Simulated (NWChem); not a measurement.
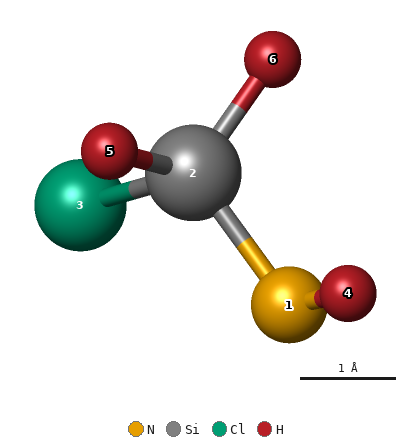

Figure 1. The structure (ball-and-stick view, seen at a tilt; atoms are numbered from 1 in the order of the input). Bond lengths as drawn: Cl–Si 2.04 Å, H–N 1.02 Å, H–Si 1.48 Å and N–Si 1.74 Å.

# Polarizability calculation, with input and output: SiNH₃Cl

- system: SiNH₃Cl, multiplicity 2, SMILES [NH][SiH2]Cl
- method: PBE/LANL2DZ, UKS, core potentials LANL2DZ (NWChem 7.3.0)

The geometry comes from this level: PBE0-D4/def2-TZVP.

Input
```
start input
title "ClH3NSi polarizability"
memory stack 880 mb heap 220 mb global 1100 mb
charge 0
geometry noautosym nocenter noautoz
N    -1.120700   -0.619300   -0.515800
Si    0.327700    0.083100    0.143100
Cl    1.532200   -1.405400    0.854900
H    -1.761400    0.086800   -0.887700
H     1.072900    0.808700   -0.916500
H    -0.008600    0.982100    1.275900
end
basis spherical bse
N library LANL2DZ
Si library LANL2DZ
Cl library LANL2DZ
H library LANL2DZ
end
ecp bse
Si library LANL2DZ
Cl library LANL2DZ
end
dft
xc xpbe96 cpbe96
mult 2
grid fine
convergence energy 1e-08
iterations 100
mulliken
noprint "final vectors analysis"
end
property
response 1 0
end
task dft property
```

Machine: 1 thread of AMD EPYC (Zen 5), 16 GiB of memory available, shared host.

Launch command:
```bash
nwchem input.nw > input.out
```

Log
```
Northwest Computational Chemistry Package (NWChem) 7.3.0
             --------------------------------------------------------

           Job information
           ---------------

    nwchem branch   = 7.3.0
    use scalapack   = T
    input           = input.nw
    prefix          = input.
    data base       = ./input.db
    status          = startup
    nproc           =        1

           Memory information
           ------------------

    heap     =     28835834 doubles =      220.0 Mbytes
    stack    =    115343359 doubles =      880.0 Mbytes
    global   =    144179200 doubles =     1100.0 Mbytes (distinct from heap & stack)
    total    =    288358393 doubles =     2200.0 Mbytes
    verify   = yes
    hardfail = no

           Directory information
           ---------------------

  0 permanent = .
  0 scratch   = .

                                NWChem Input Module
                                -------------------

                              ClH3NSi polarizability
                              ----------------------

 Scaling coordinates for geometry "geometry" by  1.889725989
 (inverse scale =  0.529177249)

                             Geometry "geometry" -> ""
                             -------------------------

 Output coordinates in angstroms (scale by  1.889725989 to convert to a.u.)

  No.       Tag          Charge          X              Y              Z
 ---- ---------------- ---------- -------------- -------------- --------------
    1 N                    7.0000    -1.12070000    -0.61930000    -0.51580000
    2 Si                  14.0000     0.32770000     0.08310000     0.14310000
    3 Cl                  17.0000     1.53220000    -1.40540000     0.85490000
    4 H                    1.0000    -1.76140000     0.08680000    -0.88770000
    5 H                    1.0000     1.07290000     0.80870000    -0.91650000
    6 H                    1.0000    -0.00860000     0.98210000     1.27590000

      Atomic Mass
      -----------

      N                 14.003070
      Si                27.976930
      Cl                34.968850
      H                  1.007825

 Effective nuclear repulsion energy (a.u.)     140.5203281893

            Nuclear Dipole moment (a.u.)
            ----------------------------
        X                 Y               Z
 ---------------- ---------------- ----------------
    41.7500942109   -47.5944497758    23.4284448612

            XYZ format geometry
            -------------------
     6
 geometry
 N                    -1.12070000    -0.61930000    -0.51580000
 Si                    0.32770000     0.08310000     0.14310000
 Cl                    1.53220000    -1.40540000     0.85490000
 H                    -1.76140000     0.08680000    -0.88770000
 H                     1.07290000     0.80870000    -0.91650000
 H                    -0.00860000     0.98210000     1.27590000

 ==============================================================================
                                internuclear distances
 ------------------------------------------------------------------------------
       center one      |      center two      | atomic units |  angstroms
 ------------------------------------------------------------------------------
    2 Si               |   1 N                |     3.28692  |     1.73936
    3 Cl               |   2 Si               |     3.86037  |     2.04282
    4 H                |   1 N                |     1.93398  |     1.02342
    5 H                |   2 Si               |     2.80583  |     1.48478
    6 H                |   2 Si               |     2.80580  |     1.48477
 ------------------------------------------------------------------------------
                         number of included internuclear distances:          5
 ==============================================================================

 ==============================================================================
                                 internuclear angles
 ------------------------------------------------------------------------------
        center 1       |       center 2       |       center 3       |  degrees
 ------------------------------------------------------------------------------
    2 Si               |   1 N                |   4 H                |   112.36
    1 N                |   2 Si               |   3 Cl               |   109.19
    1 N                |   2 Si               |   5 H                |   110.18
    1 N                |   2 Si               |   6 H                |   110.18
    3 Cl               |   2 Si               |   5 H                |   107.99
    3 Cl               |   2 Si               |   6 H                |   107.99
    5 H                |   2 Si               |   6 H                |   111.24
 ------------------------------------------------------------------------------
                            number of included internuclear angles:          7
 ==============================================================================

                      Basis "ao basis" -> "" (spherical)
                      -----
  [basis functions not shown]

 Summary of "ao basis" -> "" (spherical)
 ------------------------------------------------------------------------------
       Tag                 Description            Shells   Functions and Types
 ---------------- ------------------------------  ------  ---------------------
 N                          LANL2DZ                  5        9   3s2p
 Si                         LANL2DZ                  4        8   2s2p
 Cl                         LANL2DZ                  4        8   2s2p
 H                          LANL2DZ                  2        2   2s

                 ECP       "ecp basis" -> "" (cartesian)
                -----
  [basis functions not shown]

                                 NWChem DFT Module
                                 -----------------

                              ClH3NSi polarizability

 Summary of "ao basis" -> "ao basis" (spherical)
 ------------------------------------------------------------------------------
       Tag                 Description            Shells   Functions and Types
 ---------------- ------------------------------  ------  ---------------------
 N                          LANL2DZ                  5        9   3s2p
 Si                         LANL2DZ                  4        8   2s2p
 Cl                         LANL2DZ                  4        8   2s2p
 H                          LANL2DZ                  2        2   2s

  Caching 1-el integrals
  itol2e modified to match energy
  convergence criterion.
  tol_rho modified to match energy
  convergence criterion.

            General Information
            -------------------
          SCF calculation type: DFT
          Wavefunction type:  spin polarized.
          No. of atoms     :     6
          No. of electrons :    21
           Alpha electrons :    11
            Beta electrons :    10
          Charge           :     0
          Spin multiplicity:     2
          Use of symmetry is: off; symmetry adaption is: off
          Maximum number of iterations: 100
          AO basis - number of functions:    31
                     number of shells:    19
          Convergence on energy requested:  1.00D-08
          Convergence on density requested:  1.00D-05
          Convergence on gradient requested:  5.00D-04

              XC Information
              --------------
          PerdewBurkeErnzerhof Exchange Functional  1.000
            Perdew 1991 LDA Correlation Functional  1.000 local
           PerdewBurkeErnz. Correlation Functional  1.000 non-local

             Grid Information
             ----------------
          Grid used for XC integration:  fine
          Radial quadrature: Mura-Knowles
          Angular quadrature: Lebedev.
          Tag              B.-S. Rad. Rad. Pts. Rad. Cut. Ang. Pts.
          ---              ---------- --------- --------- ---------
          N                   0.65       70           9.0       590
          Si                  1.10      123           8.0       770
          Cl                  1.00      123          10.0       770
          H                   0.35       60          10.0       590
          Grid pruning is: on
          Number of quadrature shells:   496
          Spatial weights used:  Erf1

          Convergence Information
          -----------------------
          Convergence aids based upon iterative change in
          total energy or number of iterations.
          Levelshifting, if invoked, occurs when the
          HOMO/LUMO gap drops below (HL_TOL):  1.00D-02
          DIIS, if invoked, will attempt to extrapolate
          using up to (NFOCK): 10 stored Fock matrices.

                    Damping( 0%)  Levelshifting(0.5)       DIIS
                  --------------- ------------------- ---------------
          dE  on:    start            ASAP                start
          dE off:    2 iters        100 iters           100 iters

      Screening Tolerance Information
      -------------------------------
          Density screening/tol_rho:  1.00D-11
          AO Gaussian exp screening on grid/accAOfunc:  18
          CD Gaussian exp screening on grid/accCDfunc:  20
          XC Gaussian exp screening on grid/accXCfunc:  20
          Schwarz screening/accCoul:  1.00D-09

      Superposition of Atomic Density Guess
      -------------------------------------

 Sum of atomic energies:         -77.39032397

      Non-variational initial energy
      ------------------------------

 Total energy =     -74.392548
 1-e energy   =    -181.299271
 2-e energy   =      68.480609
 HOMO         =      -0.277869
 LUMO         =       0.099332

   Time after variat. SCF:      0.1

     ---------------------------------------------
      Total Density - Mulliken Population Analysis
     ---------------------------------------------

    Atom       Charge   Shell Charges
 -----------   ------   -------------------------------------------------------
    1 N    7     7.95   2.00  0.92  0.89  2.90  1.24
    2 Si   4     2.91   0.69  0.53  1.20  0.49
    3 Cl   7     7.48   1.15  0.79  2.70  2.84
    4 H    1     0.63   0.42  0.21
    5 H    1     1.02   0.43  0.59
    6 H    1     1.02   0.43  0.59

     --------------------------------------------
      Spin Density - Mulliken Population Analysis
     --------------------------------------------

    Atom       Charge   Shell Charges
 -----------   ------   -------------------------------------------------------
    1 N    7     0.78   0.00  0.00 -0.00  0.53  0.25
    2 Si   4     0.01   0.00  0.00  0.01 -0.00
    3 Cl   7     0.00   0.00 -0.00  0.00  0.00
    4 H    1     0.00   0.00  0.00
    5 H    1     0.10   0.04  0.07
    6 H    1     0.10   0.04  0.07
   Time prior to 1st pass:      0.1

 Grid_pts file          = ./input.gridpts.0
 Record size in doubles =  12289        No. of grid_pts per rec  =   3070
 Max. records in memory =    138        Max. recs in file   = *********

           Memory utilization after 1st SCF pass:
           Heap Space remaining (MW):        0.00                  88
          Stack Space remaining (MW):      115.34           115342876

   convergence    iter        energy       DeltaE   RMS-Dens  Diis-err    time
 ---------------- ----- ----------------- --------- --------- ---------  ------
 d= 0,ls=0.0,diis     1    -75.1856515101 -1.14D+02  2.38D-02  6.87D-02     0.5
                                                     2.51D-02  8.06D-02
 d= 0,ls=0.0,diis     2    -75.1424604045  4.32D-02  1.61D-02  1.69D-01     0.8
                                                     1.56D-02  1.37D-01
 d= 0,ls=0.0,diis     3    -75.2419195232 -9.95D-02  3.29D-03  1.12D-02     1.1
                                                     3.46D-03  1.14D-02
 d= 0,ls=0.0,diis     4    -75.2468980863 -4.98D-03  1.60D-03  2.00D-03     1.5
                                                     1.50D-03  1.55D-03
 d= 0,ls=0.0,diis     5    -75.2480524286 -1.15D-03  3.07D-04  6.52D-05     1.8
                                                     3.53D-04  7.98D-05
  Resetting Diis
 d= 0,ls=0.0,diis     6    -75.2481029049 -5.05D-05  8.13D-05  3.01D-06     2.2
                                                     8.19D-05  2.12D-06
 d= 0,ls=0.0,diis     7    -75.2481051222 -2.22D-06  4.53D-05  2.92D-07     2.5
                                                     3.34D-05  1.19D-07
 d= 0,ls=0.0,diis     8    -75.2481051633 -4.10D-08  1.91D-05  2.10D-07     2.9
                                                     2.26D-05  2.78D-07
 d= 0,ls=0.0,diis     9    -75.2481053270 -1.64D-07  7.15D-06  5.75D-08     3.2
                                                     5.30D-06  2.55D-08
 d= 0,ls=0.0,diis    10    -75.2481053490 -2.20D-08  2.31D-06  2.48D-09     3.6
                                                     2.96D-06  4.93D-09
 d= 0,ls=0.0,diis    11    -75.2481053516 -2.56D-09  9.61D-07  6.45D-10     3.9
                                                     8.70D-07  5.11D-10

         Total DFT energy =      -75.248105351598
      One electron energy =     -182.396604273038
           Coulomb energy =       80.708426655403
    Exchange-Corr. energy =      -11.986041633892
 Nuclear repulsion energy =       38.426113899930

 Numeric. integr. density =       20.999999948782

     Total iterative time =      3.8s

     ---------------------------------------------
      Total Density - Mulliken Population Analysis
     ---------------------------------------------

    Atom       Charge   Shell Charges
 -----------   ------   -------------------------------------------------------
    1 N    7     7.57   2.00  0.89  0.95  2.80  0.94
    2 Si   4     3.39   0.72  0.56  1.63  0.49
    3 Cl   7     7.26   1.18  0.81  2.61  2.67
    4 H    1     0.72   0.50  0.22
    5 H    1     1.03   0.49  0.54
    6 H    1     1.03   0.49  0.54

     --------------------------------------------
      Spin Density - Mulliken Population Analysis
     --------------------------------------------

    Atom       Charge   Shell Charges
 -----------   ------   -------------------------------------------------------
    1 N    7     0.98  -0.00  0.02  0.01  0.70  0.25
    2 Si   4    -0.08  -0.01 -0.02 -0.04 -0.02
    3 Cl   7    -0.00  -0.00  0.00 -0.00 -0.00
    4 H    1    -0.04  -0.02 -0.02
    5 H    1     0.07   0.03  0.04
    6 H    1     0.07   0.03  0.04

     -------------------------------------------
      Total Density - Lowdin Population Analysis
     -------------------------------------------

    Atom       Charge   Shell Charges
 -----------   ------   -------------------------------------------------------
    1 N    7     7.51   1.99  0.85  0.72  2.59  1.35
    2 Si   4     3.44   0.57  0.46  1.48  0.92
    3 Cl   7     7.18   1.07  0.78  2.58  2.74
    4 H    1     0.78   0.48  0.30
    5 H    1     1.05   0.48  0.57
    6 H    1     1.05   0.48  0.57

     ------------------------------------------
      Spin Density - Lowdin Population Analysis
     ------------------------------------------

    Atom       Charge   Shell Charges
 -----------   ------   -------------------------------------------------------
    1 N    7     0.96   0.00  0.02  0.00  0.67  0.27
    2 Si   4    -0.05  -0.01 -0.00 -0.03 -0.01
    3 Cl   7    -0.01  -0.00 -0.00 -0.00 -0.00
    4 H    1    -0.02  -0.01 -0.01
    5 H    1     0.06   0.03  0.03
    6 H    1     0.06   0.03  0.03

   alpha - beta orbital overlaps
   -----------------------------

   alpha      1      2      3      4      5      6      7      8      9     10
    beta      1      2      3      4      5      6      7      8      9     11
 overlap   1.000  0.856  0.857  0.999  0.998  0.987  0.999  0.995  0.822  0.814

   alpha     11     12     13     14     15     16     17     18     19     20
    beta     10     12     13     14     15     16     17     18     19     20
 overlap   0.995  0.999  0.997  0.998  0.995  1.000  0.999  1.000  1.000  1.000

   alpha     21     22     23     24     25     26     27     28     29     30
    beta     22     21     23     24     25     26     27     28     29     30
 overlap   0.996  1.000  1.000  0.998  1.000  0.960  0.960  1.000  1.000  1.000

   alpha     31
    beta     31
 overlap   1.000

     --------------------------
     Expectation value of S2:
     --------------------------
      <S2> =      0.7527 (Exact =     0.7500)

 center of mass
 --------------
 x =   1.09527472 y =  -1.26655806 z =   0.61775611

 moments of inertia (a.u.)
 ------------------
         231.895384009523         117.993058653574        -145.102263685123
         117.993058653574         373.885151584039          68.736668551669
        -145.102263685123          68.736668551669         430.150896022835

     Multipole analysis of the density
     ---------------------------------

     L   x y z        total         alpha         beta         nuclear
     -   - - -        -----         -----         ----         -------
     0   0 0 0      0.000000    -11.000000    -10.000000     21.000000

     1   1 0 0     -0.392685     -2.553748     -4.442017      6.603081
     1   0 1 0      1.375908     12.451122     11.531389    -22.606603
     1   0 0 1     -0.302485     -1.995075     -2.876389      4.568979

     2   2 0 0    -24.101361    -67.963684    -62.942872    106.805194
     2   1 1 0     -0.451828     15.230466     17.885298    -33.567592
     2   1 0 1     -0.552299    -25.840219    -24.608520     49.896441
     2   0 2 0    -26.322945    -46.672180    -44.517164     64.866399
     2   0 1 1      0.017409      9.505386     10.838123    -20.326101
     2   0 0 2    -23.157802    -31.352116    -28.645287     36.839601

 *** CALLING NEW AORESP DRIVER FOR CLOSED AND OPEN SHELLS ***
 Entering AOResponse driver routine

          ****************
          *** RESPONSE ***
          ****************

          -----------------------------------------------
          Solving response equations for perturbing field
          -----------------------------------------------

 number of frequencies:     1
 frequency in a.u.:  0.0000000E+00
 Perturbing field: electric
 Using El. Dipole Length Gauge

 Setting up CPKS with frequency omega =      0.00000000 a.u.

 STATIC response

                                NWChem CPHF Module
                                ------------------

  scftype          =     UHF
  nalpha           =       11
  nbeta            =       10
  variables        =      430
  # of vectors     =        3
  tolerance        = 0.10D-03
  level shift      = 0.00D+00
  max iterations   =       50
  max subspace     =       30

 SCF residual:    7.8972993837402184E-006

Iterative solution of linear equations
  No. of variables      430
  No. of equations        3
  Maximum subspace       30
        Iterations       50
       Convergence  1.0D-04
        Start time      4.3

   iter   nsub   residual    time
   ----  ------  --------  ---------
     1      3    4.64D+00       5.3
     2      6    2.54D+00       6.3
     3      9    1.69D-01       7.2
     4     12    2.43D-02       8.2
     5     15    4.29D-03       9.2
     6     18    4.04D-04      10.2
     7     21    3.51D-05      11.2

 Electric Dipole Response Matrix (nonzero elements):

              1        2        3
    1   37.6407  -3.7461   7.1725
    2   -3.7461  36.6273  -2.8698
    3    7.1725  -2.8698  27.4636

 ------------------------------------------
 average:        33.91051 + I       0.00000

 DFT Linear Response polarizability / au
 Frequency  =       0.0000000 / au
 Wavelength = -999999.0000000 / nm
              X              Y              Z
 -----------------------------------------------
 X      37.6407264     -3.7460991      7.1725229
 Y      -3.7461206     36.6272511     -2.8698365
 Z       7.1725246     -2.8698259     27.4635666
 -----------------------------------------------
 Eigenvalues =      44.2063988     33.8261209     23.6990244
 Isotropic   =      33.9105147
 Anisotropic =      17.7603583
 -----------------------------------------------

 Magnetic Dipole Response Matrix (nonzero elements):
 Optical rotation tensor Beta

 *** static G'=0. Use GPRIME input with finite omega
 *** or better ORBETA without GPRIME for small or zero freq.

 zero matrix

 ------------------------------------------
 average:         0.00000 + I       0.00000

 Exiting AOResponse driver routine

 Task  times  cpu:       11.1s     wall:       11.1s
 Total times  cpu:       11.2s     wall:       11.2s
```

Results in brief

| quantity | value |
| --- | --- |
| outcome | converged |
| total energy | −75.248105 hartree |
| basis functions | 31 |
| ⟨S²⟩ | 0.753 |
| dipole moment | 3.72 D |
| wall time | 12 s |
| peak memory | 0.12 GiB |
